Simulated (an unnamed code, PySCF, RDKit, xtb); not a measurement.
# Which structure has the formula C2H4BI?, part 2 of 2

Task: start from the formula C2H4BI, draw up candidate structures, narrow them down in stages, and characterise the one that lies lowest at 298.15 K.

xtb, the unnamed code and PySCF; isolated molecules. Earlier steps stand in the parts before.

## (12) The ranking

Energies in kcal/mol from c136a; G adds the thermal terms to the CCSD(T)/def2-SVP + MP2/def2-TZVPP - MP2/def2-SVP energy. The columns left of the relaxed level are at the tight-binding geometries.

```csv
label,SMILES,spin,GFN2-xTB,HF/STO-3G,r2SCAN-D4/def2-SVP,B3LYP-D3(BJ)/def2-SVP,HF/def2-SVP,MP2/def2-SVP,CCSD(T)/def2-SVP + MP2/def2-TZVPP - MP2/def2-SVP,G,share at equilibrium,T1
c136a,C=CBI,singlet,0.0,0.0,0.0,0.0,0.0,0.0,0.0,0.0,84.3 %,0.012
c678,C=CBI,singlet,-0.1,0.5,1.1,1.0,1.4,1.2,1.1,1.0,15.7 %,0.013
c382a,IB1CC1,singlet,11.9,3.2,10.0,15.0,18.1,12.7,15.5,16.3,< 0.1 %,0.011
```

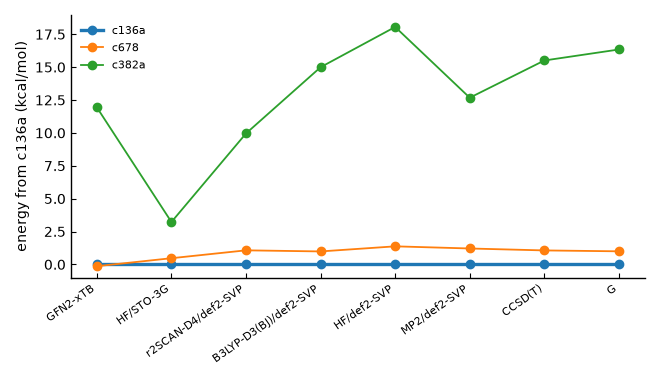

The finalists at each level, measured from c136a.

Lowest found: c136a, `C=CBI`, a singlet of point group Cs. Bond lengths: C1–C2 1.349 Å, C2–B3 1.533 Å, B3–I4 2.143 Å, C1–H5 1.095 Å, C1–H6 1.096 Å, C2–H7 1.096 Å, B3–H8 1.202 Å. Angles: C1–C2–B3 120.2°, C2–B3–I4 121.0°, C1–C2–H7 118.5°, B3–C2–H7 121.3°, C2–C1–H5 121.1°, C2–C1–H6 122.6°, C2–B3–H8 123.0°, I4–B3–H8 116.0°, H5–C1–H6 116.3°.

```xyz
8

C     1.5395    1.4906   -1.3181
C     1.0139    0.3264   -1.7524
B     0.7366   -0.8123   -0.7639
I    -0.0973   -2.6712   -1.4277
H     1.7765    1.6446   -0.2598
H     1.7529    2.3290   -1.9908
H     0.7932    0.2187   -2.8206
H     0.9664   -0.7277    0.4124
```

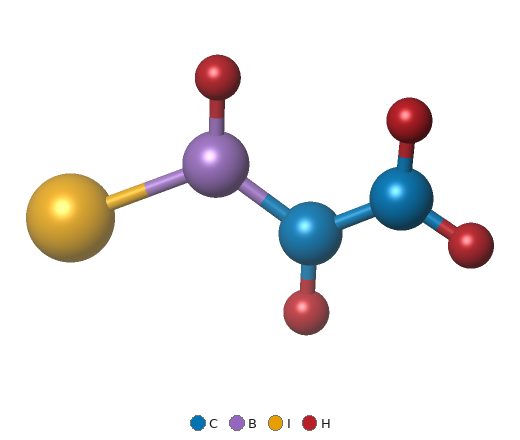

The lowest structure found, seen from a chosen angle (carbon blue, boron purple, iodine amber, hydrogen red).

## (13) Density, orbitals and dipole (PBE0/def2-TZVPD)

The input, input.yaml:

```yaml
crystal:
  periodic: [false, false, false]
  atoms:
    - {symbol: C, position_ang: [1.539451, 1.490616, -1.318071]}
    - {symbol: C, position_ang: [1.013941, 0.326396, -1.752427]}
    - {symbol: B, position_ang: [0.736599, -0.812294, -0.763917]}
    - {symbol: I, position_ang: [-0.097285, -2.671160, -1.427697]}
    - {symbol: H, position_ang: [1.776520, 1.644623, -0.259800]}
    - {symbol: H, position_ang: [1.752886, 2.328960, -1.990838]}
    - {symbol: H, position_ang: [0.793229, 0.218691, -2.820637]}
    - {symbol: H, position_ang: [0.966362, -0.727695, 0.412413]}
basis:
  gaussian: {orbitals: def2-TZVPD}
total_charge: 0
hamiltonian: {xc: {name: PBE0}}
output: {forces: true, orbitals: {seedname: orbitals}}
```

Started as:

```console
$ dft run input.yaml --threads 1 --pin off --max-ram 2610MiB --events-out events.jsonl --progress --plain --runs-dir runs
```

What it wrote, cut to the lines that bear on the results:

```text
Warning: RAYON_NUM_THREADS=1 ignored (pool sized by the plan → 1); use --threads N
Functional definition: PBE0
  name "PBE0"
[...]
1176 factors; their error is unknown
[...]
mean field -10914.14630419 eV, -401.0874788050 hartree, gradient 5.6e-5 eV, S^2 0.000000; 0 other end points of the search recorded, 0 dependent functions left out
[...]
reference -10914.14634125 eV, -401.0874801670 hartree; 23, 23 occupied and 183, 183 virtual orbitals, 1176 factors
[...]
Atom 3 at    -0.097285    -2.671160    -1.427697 Å, force     0.115006     0.258779     0.086002 eV/Å
Atom 4 at     1.776520     1.644623    -0.259800 Å, force    -0.076679    -0.066830    -0.302624 eV/Å
Atom 5 at     1.752886     2.328960    -1.990838 Å, force    -0.069794    -0.259633     0.186372 eV/Å
Atom 6 at     0.793229     0.218691    -2.820637 Å, force     0.063331     0.040282     0.284735 eV/Å
Atom 7 at     0.966362    -0.727695     0.412413 Å, force    -0.047787    -0.019363    -0.240656 eV/Å
Dipole moment:     0.156057     0.416885    -0.036215 e Å
```

Run time: 13 s. Hardware: 1 thread of Arm Neoverse V1, shared host.

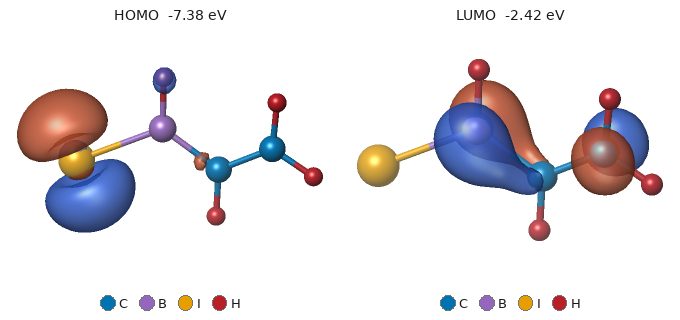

Frontier orbitals of this run, surfaces at ±0.2 Å^-3/2.

## (14) Frequencies after a tight-binding relaxation (GFN2-xTB)

The input, start.xyz:

```xyz
8
c136a
C      1.539451     1.490616    -1.318071
C      1.013941     0.326396    -1.752427
B      0.736599    -0.812294    -0.763917
I     -0.097285    -2.671160    -1.427697
H      1.776520     1.644623    -0.259800
H      1.752886     2.328960    -1.990838
H      0.793229     0.218691    -2.820637
H      0.966362    -0.727695     0.412413
```

Started as:

```console
$ xtb start.xyz --gfn 2 --ohess tight
```

What it wrote, cut to the lines that bear on the results:

```text
[...]
         ::                     SUMMARY                     ::
         :::::::::::::::::::::::::::::::::::::::::::::::::::::
         :: total energy             -11.355782632091 Eh    ::
         :: gradient norm              0.000233448608 Eh/a0 ::
         :: HOMO-LUMO gap              2.804334375000 eV    ::
         ::.................................................::
         :: SCC energy               -11.495008125794 Eh    ::
         :: -> isotropic ES            0.023730196682 Eh    ::
         :: -> anisotropic ES          0.000188733586 Eh    ::
         :: -> anisotropic XC         -0.000191043861 Eh    ::
         :: -> dispersion             -0.004474659767 Eh    ::
         :: repulsion energy           0.139225493703 Eh    ::
         :: add. restraining           0.000000000000 Eh    ::
         :: total charge              -0.000000000000 e     ::
         :::::::::::::::::::::::::::::::::::::::::::::::::::::
[...]
          | TOTAL ENERGY              -11.355782632161 Eh   |
          | TOTAL ENTHALPY            -11.295494802225 Eh   |
          | TOTAL FREE ENERGY         -11.331786713105 Eh   |
          | GRADIENT NORM               0.000233338550 Eh/α |
[...]
```

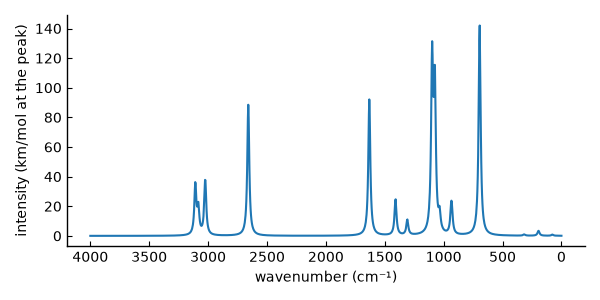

Harmonic infrared spectrum, unscaled, lines broadened by 10 cm⁻¹.

## (15) Electronic excitations (TD-PBE0/def2-SVPD)

An in-house driver calls PySCF's response routines at TD-PBE0/def2-SVPD; it has no typed input.

What it wrote:

```text
coarse grid: 33456 points
cycle   1  E = -397.6741282729  dE = -2.816e+01  |g| = 3.684e+00  |ddm| = 1.378e+01
cycle   2  E = -379.4949863906  dE =  1.818e+01  |g| = 5.721e+00  |ddm| = 2.968e+01
cycle   3  E = -393.9244076142  dE = -1.443e+01  |g| = 3.515e+00  |ddm| = 2.826e+01
cycle   4  E = -400.8859527970  dE = -6.962e+00  |g| = 5.259e-01  |ddm| = 9.072e+00
cycle   5  E = -400.8347956214  dE =  5.116e-02  |g| = 5.795e-01  |ddm| = 1.809e+00
cycle   6  E = -400.9658717802  dE = -1.311e-01  |g| = 1.482e-01  |ddm| = 1.068e+00
cycle   7  E = -400.9721311089  dE = -6.259e-03  |g| = 5.680e-02  |ddm| = 3.263e-01
cycle   8  E = -400.9731762384  dE = -1.045e-03  |g| = 2.883e-02  |ddm| = 1.021e-01
cycle   9  E = -400.9734002772  dE = -2.240e-04  |g| = 4.314e-03  |ddm| = 3.707e-02
cycle  10  E = -400.9734056746  dE = -5.397e-06  |g| = 8.880e-04  |ddm| = 7.766e-03
final grid: 69160 points
cycle  11  E = -400.9734141572  dE =  1.599e-07  |g| = 1.219e-03  |ddm| = 4.900e-03
cycle  12  E = -400.9734134476  dE =  7.096e-07  |g| = 2.012e-03  |ddm| = 4.074e-03
cycle  13  E = -400.9734146002  dE = -1.153e-06  |g| = 1.835e-04  |ddm| = 2.422e-03
cycle  14  E = -400.9734146109  dE = -1.066e-08  |g| = 2.602e-05  |ddm| = 2.956e-04
cycle  15  E = -400.9734146111  dE = -2.233e-10  |g| = 7.578e-06  |ddm| = 4.759e-05
converged SCF energy = -400.9734146111

Static polarisability (au): isotropic 79.870, principal 55.280 65.438 118.892

Singlet excitations
state   eV       nm        f      main configurations
  1   3.6392    340.7   0.00014   H->L 0.99
  2   4.6574    266.2   0.24877   H-1->L 0.95
  3   5.3642    231.1   0.00077   H-3->L 0.99
  4   5.8017    213.7   0.00040   H-4->L 0.99
  5   5.9797    207.3   0.22476   H-2->L 0.92
  6   6.3702    194.6   0.01028   H->L+1 0.96
  7   6.7640    183.3   0.00651   H->L+2 0.65, H-1->L+1 0.32
  8   6.8316    181.5   0.00304   H-1->L+1 0.63, H->L+2 0.34

Triplet excitations (Tamm-Dancoff, eV): 3.3261 3.4728 4.0922
```

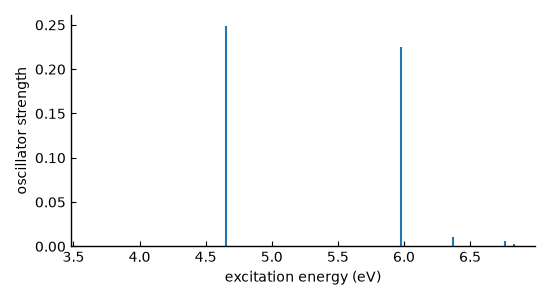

Vertical excitations as sticks.

The roots found:

```csv
excited state,energy (eV),strength
1,3.639,0.0001
2,4.657,0.2488
3,5.364,0.0008
4,5.802,0.0004
5,5.980,0.2248
6,6.370,0.0103
7,6.764,0.0065
8,6.832,0.0030
```

## (16) The cation at the same geometry (PBE0/def2-TZVPD)

input.yaml: that of step 13 with these lines changed.

```diff
@@ -12,5 +12,9 @@
 basis:
-  gaussian: {orbitals: def2-TZVPD}
-total_charge: 0
-hamiltonian: {xc: {name: PBE0}}
-output: {forces: true, orbitals: {seedname: orbitals}}
+  gaussian:
+    orbitals: def2-TZVPD
+total_charge: 1
+magnetization:
+  spin_polarized: true
+  initial_magnetization: 1
+hamiltonian:
+  xc: {name: PBE0}
```

Started as:

```console
$ dft run input.yaml --threads 1 --pin off --max-ram 2610MiB --events-out events.jsonl --progress --plain --runs-dir runs
```

What it wrote, cut to the lines that bear on the results:

```text
Warning: RAYON_NUM_THREADS=1 ignored (pool sized by the plan → 1); use --threads N
[... 2 set-up lines as earlier in the session ...]
[...]
1176 factors; their error is unknown
[...]
mean field -10904.64959245 eV, -400.7384810855 hartree, gradient 9.8e-6 eV, S^2 0.754162; 5 other end points of the search recorded, 0 dependent functions left out
reference -10904.64962290 eV, -400.7384822045 hartree; 23, 22 occupied and 183, 184 virtual orbitals, 1176 factors
Total energy: -10904.64962290 eV, -400.7384822045 hartree
```

Run time: 56 s. Hardware: 1 thread of Arm Neoverse V1, shared host; peak memory 0.77 GiB.

Difference from the parent: 9.50 eV.

## (17) The anion at the same geometry (PBE0/def2-TZVPD)

input.yaml: that of step 16 with these lines changed.

```diff
@@ -12,9 +12,6 @@
 basis:
-  gaussian:
-    orbitals: def2-TZVPD
-total_charge: 1
-magnetization:
-  spin_polarized: true
-  initial_magnetization: 1
-hamiltonian:
-  xc: {name: PBE0}
+  gaussian: {orbitals: def2-TZVPD}
+total_charge: -1
+magnetization: {spin_polarized: true, initial_magnetization: 1}
+hamiltonian: {xc: pbe0}
+scf: {lower_state_search: off}
```

Started as:

```console
$ dft run input.yaml --threads 1 --pin off --max-ram 2610MiB --events-out events.jsonl --progress --plain --runs-dir runs
```

What it wrote, cut to the lines that bear on the results:

```text
Warning: RAYON_NUM_THREADS=1 ignored (pool sized by the plan → 1); use --threads N
[... 2 set-up lines as earlier in the session ...]
[...]
1176 factors; their error is unknown
[...]
mean field -10914.89494371 eV, -401.1149907999 hartree, gradient 4.7e-6 eV, S^2 0.769274; 0 other end points of the search recorded, 0 dependent functions left out
reference -10914.89499166 eV, -401.1149925619 hartree; 24, 23 occupied and 182, 183 virtual orbitals, 1176 factors
Total energy: -10914.89499166 eV, -401.1149925619 hartree
Checks for a lower state left out: stability, starts, cluster_reference, orbital_swaps, neighbouring_geometries, increment
```

It took 12 s on 1 thread of Arm Neoverse V1, shared host.

Parent less the species with the added electron: 0.75 eV.

## (18) The triplet at the same geometry (PBE0/def2-TZVPD)

The input, input.yaml:

```yaml
basis:
  gaussian:
    orbitals: def2-TZVPD
crystal:
  periodic: [false, false, false]
  atoms:
    - symbol: C
      position_ang: [1.539451, 1.490616, -1.318071]
    - symbol: C
      position_ang: [1.013941, 0.326396, -1.752427]
    - symbol: B
      position_ang: [0.736599, -0.812294, -0.763917]
    - symbol: I
      position_ang: [-0.097285, -2.671160, -1.427697]
    - symbol: H
      position_ang: [1.776520, 1.644623, -0.259800]
    - symbol: H
      position_ang: [1.752886, 2.328960, -1.990838]
    - symbol: H
      position_ang: [0.793229, 0.218691, -2.820637]
    - symbol: H
      position_ang: [0.966362, -0.727695, 0.412413]
magnetization:
  spin_polarized: true
  initial_magnetization: 2
hamiltonian:
  xc: pbe0
```

Started as:

```console
$ dft run input.yaml --threads 1 --pin off --max-ram 2610MiB --events-out events.jsonl --progress --plain --runs-dir runs
```

What it wrote, cut to the lines that bear on the results:

```text
Warning: RAYON_NUM_THREADS=1 ignored (pool sized by the plan → 1); use --threads N
[... 2 set-up lines as earlier in the session ...]
[...]
1176 factors; their error is unknown
[...]
mean field -10910.80092312 eV, -400.9645383180 hartree, gradient 1.0e-5 eV, S^2 2.007590; 5 other end points of the search recorded, 0 dependent functions left out
reference -10910.80096175 eV, -400.9645397379 hartree; 24, 22 occupied and 182, 184 virtual orbitals, 1176 factors
Total energy: -10910.80096175 eV, -400.9645397379 hartree
```

Wall time 39 s (1 thread of Arm Neoverse V1, shared host); peak memory 0.55 GiB.

It lies 3.35 eV above the singlet.

## (19) Stability of the closed-shell solution (PBE0/def2-SVP)

The input, calc.py:

```python
from pyscf import gto, dft

mol = gto.Mole()
mol.atom = '''
C      1.539451     1.490616    -1.318071
C      1.013941     0.326396    -1.752427
B      0.736599    -0.812294    -0.763917
I     -0.097285    -2.671160    -1.427697
H      1.776520     1.644623    -0.259800
H      1.752886     2.328960    -1.990838
H      0.793229     0.218691    -2.820637
H      0.966362    -0.727695     0.412413
'''
mol.basis = 'def2-svp'
mol.ecp = {'I': 'def2-svp'}
mol.spin = 0
mol.charge = 0
mol.verbose = 3
mol.max_memory = 1860
mol.build()

mf = dft.RKS(mol)
mf.xc = 'pbe0'
mf = mf.density_fit(auxbasis='def2-universal-jkfit')
mf.max_cycle = 100
mf.grids.level = 3
mf.kernel()
if not mf.converged:
    mf = mf.newton().run(mf.mo_coeff, mf.mo_occ)

e_final = mf.e_tot
print(f'total energy: {e_final:.8f} hartree')
mo_i, mo_e, stable_i, stable_e = mf.stability(internal=True, external=True, return_status=True)
print('stable: internal', stable_i, 'external', stable_e)
```

Started as:

```console
$ OMP_NUM_THREADS=1 python calc.py
```

What it wrote:

```text
converged SCF energy = -400.968126075079
total energy: -400.96812608 hartree
<class 'pyscf.df.df_jk.DFRKS'> wavefunction is stable in the internal stability analysis
<class 'pyscf.df.df_jk.DFRKS'> wavefunction is stable in the real -> complex stability analysis
<class 'pyscf.df.df_jk.DFRKS'> wavefunction is stable in the RHF/RKS -> UHF/UKS stability analysis
stable: internal True external True
```

## (20) What came out

What follows sums up all 2 parts.

```
                                                        quantity                                                                    value
                                          lowest structure found                                                       C=CBI, singlet, Cs
                                                   next finalist                                 C=CBI, singlet, 1.0 kcal/mol higher in G
                       share at equilibrium, among the finalists                                                                   84.3 %
                                                          funnel  63 starts, 42 minima at GFN2-xTB, 9 screening runs, 3 relaxed, 3 ranked
harmonic wavenumbers, lowest and highest (B3LYP-D3(BJ)/def2-SVP)                                                         95 and 3219 cm⁻¹
                             rotational constants, same geometry                                              1.271, 0.04536, 0.0438 cm⁻¹
                                 dipole moment (PBE0/def2-TZVPD)                                                                   2.15 D
                                   HOMO energy (PBE0/def2-TZVPD)                                                                 -7.38 eV
                                   LUMO energy (PBE0/def2-TZVPD)                                                                 -2.42 eV
                                 HOMO–LUMO gap (PBE0/def2-TZVPD)                                                                  4.96 eV
                           lowest excitation (TD-PBE0/def2-SVPD)                                                      3.64 eV (f = 0.000)
                    strongest of the states computed, same level                                                      4.66 eV (f = 0.249)
             lowest triplet excitation, same level, Tamm-Dancoff                                                                  3.33 eV
                                      vertical ionisation energy                                                                  9.50 eV
                                      vertical electron affinity                                                                  0.75 eV
                                   vertical triplet less singlet                                                                 +3.35 eV
```

What this shows: The search ends on `C=CBI`. The next finalist is drawn with the same bonds. At 1.0 kcal/mol the two aren't resolved. GFN2-xTB, HF/STO-3G, r2SCAN-D4/def2-SVP, B3LYP-D3(BJ)/def2-SVP, HF/def2-SVP and MP2/def2-SVP already put its bonding pattern lowest among the structures in one piece. Spin-orbit coupling, which matters for elements this heavy, is left out. Lowest found is not proven lowest: the search is finite, and each finalist counts with one conformer. Patterns outside the rules of the enumeration were met only by chance.
